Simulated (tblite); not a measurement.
# Geometry relaxation of C2H4FSi

- system: C2H4FSi, multiplicity 2, SMILES C=[C][SiH2]F
- method: GFN2-xTB geometry optimisation, gas phase (tblite 0.8.0)

It belongs to a series of runs on one base structure; here: H removed from sp2 C.

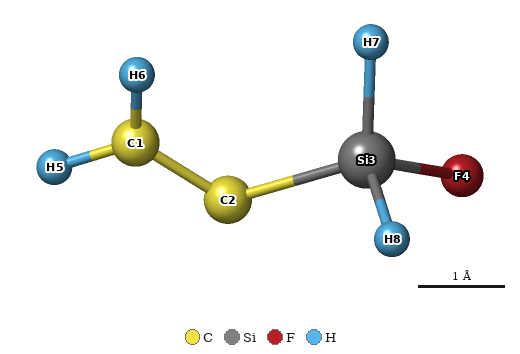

*The input geometry (ball-and-stick view, seen at a tilt; atoms are numbered from 1 in the order of the input).*

Bond lengths as drawn: C–C 1.34 Å, C–H 1.07 to 1.08 Å, C–Si 1.84 Å, F–Si 1.71 Å and H–Si 1.45 to 1.46 Å.

**The input**
```
{"job": {"kind": "relax", "xc": "GFN2-xTB", "basis": "xTB"}, "charge": 0, "multiplicity": 2}
C      1.538200    -0.267800    -0.090900
C      0.528200     0.342300    -0.720500
Si    -1.134500     0.246900     0.052900
F     -2.219300     0.151200    -1.269000
H      2.510000    -0.201000    -0.551500
H      1.443900    -0.811300     0.831300
H     -1.312000    -0.923200     0.898100
H     -1.345500     1.472300     0.825000
```

The first line tells a small driver script what to run in tblite; the rest is the geometry in Å.

Run on 1 CPU thread, shared host.

Launch command:
```bash
OMP_NUM_THREADS=1 python <driver script> task.json out
```

**The program's output**
```
step      E/eV     max force
  0    -345.69781    2.614
  1    -345.85323    2.304
  2    -345.93515    0.660
  3    -345.96043    0.531
  4    -345.99906    0.686
  5    -346.01806    0.548
  6    -346.04720    0.523
  7    -346.07111    0.457
  8    -346.09088    0.510
  9    -346.10711    0.374
 10    -346.12303    0.434
 11    -346.13696    0.437
 12    -346.15182    0.540
 13    -346.16346    0.452
 14    -346.17144    0.289
 15    -346.18023    0.306
 16    -346.19268    0.316
 17    -346.20627    0.292
 18    -346.21365    0.326
 19    -346.21820    0.226
 20    -346.22354    0.224
 21    -346.22795    0.238
 22    -346.23178    0.209
 23    -346.23491    0.255
 24    -346.23753    0.170
 25    -346.23998    0.144
 26    -346.24226    0.138
 27    -346.24344    0.118
 28    -346.24391    0.062
 29    -346.24422    0.052
 30    -346.24457    0.072
 31    -346.24490    0.074
 32    -346.24528    0.072
 33    -346.24555    0.036
 34    -346.24567    0.035
 35    -346.24574    0.029
 36    -346.24583    0.023
 37    -346.24591    0.023
 38    -346.24596    0.024
 39    -346.24599    0.024
 40    -346.24605    0.024
 41    -346.24620    0.048
 42    -346.24654    0.080
 43    -346.24714    0.106
 44    -346.24779    0.092
 45    -346.24832    0.040
 46    -346.24847    0.029
 47    -346.24853    0.030
 48    -346.24872    0.042
 49    -346.24897    0.055
 50    -346.24926    0.064
 51    -346.24946    0.070
 52    -346.24966    0.065
 53    -346.24984    0.045
 54    -346.25014    0.041
 55    -346.25031    0.033
 56    -346.25046    0.039
 57    -346.25063    0.044
 58    -346.25094    0.054
 59    -346.25143    0.063
 60    -346.25185    0.052
 61    -346.25120    0.144
 62    -346.25203    0.039
 63    -346.25206    0.026
 64    -346.25211    0.012
 65    -346.25213    0.018
 66    -346.25219    0.016
 67    -346.25221    0.008
```

**Trajectory as extended XYZ (Å, eV, eV/Å), 13 of the 68 frames kept, from step=0 to step=67**
```
8
Properties=species:S:1:pos:R:3:forces:R:3 step=0 energy=-345.69781
C     1.5382   -0.2678   -0.0909   -0.8410   1.3410  -1.8720
C     0.5282    0.3423   -0.7205    1.3940  -1.4440   1.6740
Si   -1.1345    0.2469    0.0529   -1.7280   0.4640  -1.5100
F    -2.2193    0.1512   -1.2690    1.1730   0.1030   1.7290
H     2.5100   -0.2010   -0.5515    0.3170  -0.1870   0.2250
H     1.4439   -0.8113    0.8313    0.1360  -0.0940   0.0970
H    -1.3120   -0.9232    0.8981   -0.2350  -0.1280  -0.1440
H    -1.3455    1.4723    0.8250   -0.2150  -0.0540  -0.2000
8
Properties=species:S:1:pos:R:3:forces:R:3 step=6 energy=-346.04720
C     1.6008   -0.2517   -0.1407    0.1260  -0.1120   0.1040
C     0.5074    0.2571   -0.6145    0.2280   0.1230  -0.2100
Si   -1.2011    0.2776    0.0521    0.0260   0.0450  -0.2510
F    -2.2117    0.1617   -1.1895   -0.0720   0.0700   0.0340
H     2.6003   -0.2166   -0.5476   -0.1260   0.1100  -0.1440
H     1.5121   -0.8018    0.7895    0.3650  -0.1930   0.1990
H    -1.3830   -0.9138    0.8398   -0.3230  -0.3470   0.2220
H    -1.4157    1.4968    0.7863   -0.2240   0.3040   0.0460
8
Properties=species:S:1:pos:R:3:forces:R:3 step=11 energy=-346.13696
C     1.6564   -0.2775   -0.1258   -0.1430   0.1380  -0.1240
C     0.5413    0.2275   -0.5723    0.0240  -0.1640   0.4040
Si   -1.2033    0.2873    0.0627    0.0110  -0.1050   0.1960
F    -2.2476    0.1945   -1.1565    0.0650   0.0560  -0.1150
H     2.6277   -0.1896   -0.6013   -0.1990   0.0520  -0.0710
H     1.6827   -0.8463    0.8035    0.1000  -0.0220  -0.0170
H    -1.5258   -0.9418    0.8250    0.0260   0.3360  -0.1020
H    -1.5223    1.5553    0.7401    0.1160  -0.2920  -0.1710
8
Properties=species:S:1:pos:R:3:forces:R:3 step=17 energy=-346.20627
C     1.7156   -0.2949   -0.0977    0.0460  -0.1480   0.1490
C     0.5301    0.1431   -0.3599   -0.2210   0.0890  -0.1680
Si   -1.2479    0.2670    0.0843   -0.0970   0.0970  -0.1030
F    -2.2241    0.2505   -1.2043    0.2370  -0.0910  -0.0560
H     2.5824   -0.1215   -0.7234   -0.0410   0.0610  -0.0180
H     1.9278   -0.8958    0.7895    0.0860   0.0250  -0.0550
H    -1.6970   -0.8948    0.8283   -0.1020  -0.1460   0.1250
H    -1.5778    1.5557    0.6585    0.0920   0.1120   0.1270
8
Properties=species:S:1:pos:R:3:forces:R:3 step=22 energy=-346.23178
C     1.6967   -0.3035   -0.0871   -0.1000   0.1190  -0.1390
C     0.5029    0.1294   -0.3409    0.1320  -0.1330   0.0720
Si   -1.2758    0.2650    0.0916    0.0860  -0.0370   0.1210
F    -2.1477    0.2327   -1.2632    0.0600  -0.0420   0.0210
H     2.5307   -0.0889   -0.7478    0.0030   0.0050   0.0220
H     1.9783   -0.9006    0.7797   -0.0680   0.0150  -0.0210
H    -1.7368   -0.8941    0.8610   -0.0860   0.1080  -0.0720
H    -1.5394    1.5694    0.6821   -0.0260  -0.0350  -0.0050
8
Properties=species:S:1:pos:R:3:forces:R:3 step=28 energy=-346.24391
C     1.7174   -0.3062   -0.0895    0.0340  -0.0120   0.0020
C     0.4926    0.0634   -0.2482   -0.0010   0.0530  -0.0320
Si   -1.2864    0.2581    0.1217   -0.0320  -0.0200   0.0220
F    -2.0662    0.2232   -1.2895   -0.0100  -0.0250  -0.0100
H     2.4967   -0.0435   -0.7959    0.0320   0.0190  -0.0190
H     2.0759   -0.9060    0.7446   -0.0050  -0.0300   0.0240
H    -1.8683   -0.8588    0.8617   -0.0340   0.0290   0.0030
H    -1.5527    1.5792    0.6705    0.0150  -0.0140   0.0110
8
Properties=species:S:1:pos:R:3:forces:R:3 step=34 energy=-346.24567
C     1.7164   -0.3018   -0.0962   -0.0030   0.0060   0.0070
C     0.4982    0.0853   -0.2754    0.0040   0.0080  -0.0010
Si   -1.2808    0.2552    0.1219   -0.0040  -0.0070  -0.0130
F    -2.0685    0.2062   -1.2848   -0.0040   0.0020   0.0030
H     2.5137   -0.0448   -0.7863   -0.0070  -0.0040   0.0300
H     2.0437   -0.9091    0.7472    0.0130  -0.0050  -0.0320
H    -1.8713   -0.8537    0.8657   -0.0020   0.0040   0.0160
H    -1.5423    1.5721    0.6833    0.0040  -0.0030  -0.0090
8
Properties=species:S:1:pos:R:3:forces:R:3 step=39 energy=-346.24599
C     1.7169   -0.3001   -0.0953   -0.0020  -0.0040  -0.0060
C     0.4987    0.0875   -0.2724   -0.0040  -0.0130   0.0050
Si   -1.2821    0.2523    0.1212    0.0040   0.0080   0.0000
F    -2.0681    0.2041   -1.2863    0.0000  -0.0060   0.0030
H     2.5148   -0.0409   -0.7826    0.0040   0.0240  -0.0010
H     2.0499   -0.9147    0.7396   -0.0110  -0.0170   0.0040
H    -1.8801   -0.8491    0.8708    0.0090   0.0000   0.0020
H    -1.5409    1.5704    0.6804   -0.0010   0.0080  -0.0070
8
Properties=species:S:1:pos:R:3:forces:R:3 step=45 energy=-346.24832
C     1.7195   -0.3041   -0.0974   -0.0070   0.0200   0.0170
C     0.4981    0.0775   -0.2654    0.0010   0.0160   0.0250
Si   -1.2830    0.2493    0.1206    0.0090   0.0310  -0.0230
F    -2.0745    0.1647   -1.2819    0.0160  -0.0180   0.0100
H     2.5300    0.0522   -0.7252   -0.0110  -0.0240  -0.0020
H     2.0411   -1.0034    0.6738   -0.0060  -0.0050  -0.0290
H    -1.8925   -0.8141    0.9129    0.0000  -0.0280   0.0050
H    -1.5296    1.5874    0.6380    0.0000   0.0070  -0.0030
8
Properties=species:S:1:pos:R:3:forces:R:3 step=50 energy=-346.24926
C     1.7199   -0.2989   -0.0914    0.0010  -0.0400  -0.0500
C     0.4969    0.0820   -0.2431    0.0180   0.0350   0.0130
Si   -1.2860    0.2545    0.1232   -0.0120  -0.0270   0.0310
F    -2.0660    0.1385   -1.2824    0.0060  -0.0020  -0.0090
H     2.5286    0.0817   -0.7068   -0.0040   0.0090   0.0070
H     2.0418   -1.0453    0.6323    0.0040  -0.0070   0.0220
H    -1.8984   -0.8046    0.9252    0.0160   0.0260  -0.0140
H    -1.5278    1.6015    0.6184   -0.0280   0.0060   0.0000
8
Properties=species:S:1:pos:R:3:forces:R:3 step=56 energy=-346.25046
C     1.7193   -0.3071   -0.0975    0.0210   0.0090   0.0320
C     0.5019    0.1021   -0.2148   -0.0030  -0.0110  -0.0210
Si   -1.2864    0.2609    0.1302   -0.0020  -0.0040   0.0070
F    -2.0514    0.1125   -1.2813    0.0180   0.0120  -0.0080
H     2.5289    0.1030   -0.6924    0.0040  -0.0120  -0.0070
H     2.0407   -1.0821    0.5976   -0.0110  -0.0010  -0.0220
H    -1.9008   -0.7945    0.9330    0.0100   0.0150   0.0170
H    -1.5433    1.6145    0.6007   -0.0360  -0.0070   0.0030
8
Properties=species:S:1:pos:R:3:forces:R:3 step=61 energy=-346.25120
C     1.7200   -0.3108   -0.1006    0.0430  -0.0550   0.0200
C     0.5116    0.1363   -0.1664    0.0340  -0.0210   0.0020
Si   -1.2840    0.2773    0.1437   -0.0170   0.0060  -0.0050
F    -2.0028    0.0455   -1.2814    0.0100   0.0110   0.0160
H     2.5465    0.1705   -0.6183   -0.0460  -0.0510   0.0450
H     2.0131   -1.2023    0.4610   -0.0260   0.1230  -0.0700
H    -1.8899   -0.7479    0.9920    0.0050   0.0060  -0.0020
H    -1.6055    1.6408    0.5455   -0.0040  -0.0200  -0.0050
8
Properties=species:S:1:pos:R:3:forces:R:3 step=67 energy=-346.25221
C     1.7186   -0.3090   -0.1005   -0.0070   0.0030   0.0020
C     0.5101    0.1323   -0.1955    0.0040  -0.0020   0.0020
Si   -1.2824    0.2730    0.1381   -0.0020  -0.0020  -0.0010
F    -2.0190    0.0786   -1.2828    0.0020   0.0000   0.0030
H     2.5427    0.1277   -0.6546    0.0040   0.0020  -0.0040
H     2.0145   -1.1487    0.5266   -0.0020  -0.0020   0.0010
H    -1.8802   -0.7706    0.9689    0.0010   0.0010  -0.0010
H    -1.5953    1.6262    0.5752    0.0010  -0.0010  -0.0010
```

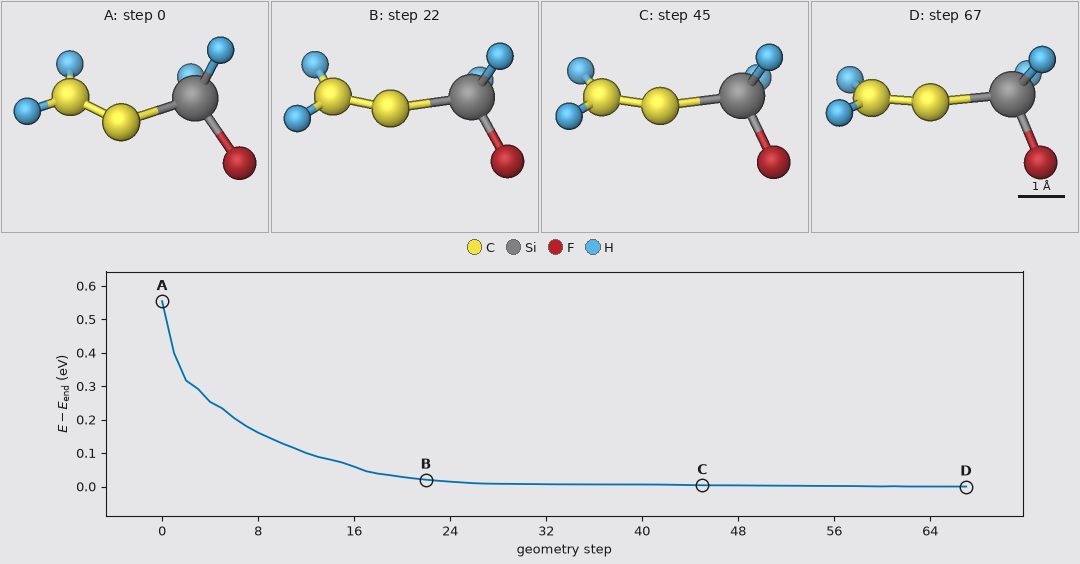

*Frames of the relaxation (ball-and-stick view, seen at a tilt) above the curves, on which the letters mark them (steps are counted from 0).*

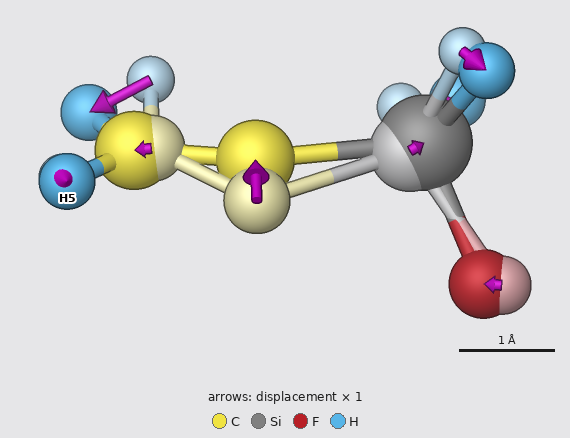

*Start (faint) and end (solid) with the displacements as pink arrows, at true length (ball-and-stick view, seen at a tilt). The two geometries are laid on each other by the best rigid fit.*

The energy falls by 0.554 eV in 67 geometry steps. The largest force component goes from 1.9 to 0.007 eV/Å. The atom that moves furthest after the best rigid fit is H6 (0.74 Å). By element the largest moves are H 0.74 Å, C 0.56 Å, F 0.20 Å, Si 0.18 Å. Among the contacts that change: Si3–F4 1.713 → 1.612 Å, C1–C2 1.337 → 1.290 Å, C1–H6 1.075 → 1.089 Å, Si3–H8 1.464 → 1.456 Å. Among the angles that change: C1–C2–Si3 117.5° → 158.6°, F4–Si3–H7 109.0° → 103.2°, C2–C1–H5 116.8° → 122.4°. (Atoms are counted from 1 in the order of the input.)

**Key numbers**

| quantity | value |
| --- | --- |
| outcome | converged |
| total energy | −346.2522 eV |
| peak memory | 0.18 GiB |

The GFN2-xTB geometry optimisation behind this (8 atoms in its input) needed 0.19 s of wall time on one thread of Intel Xeon Platinum 8488C. The machine was shared with other jobs.
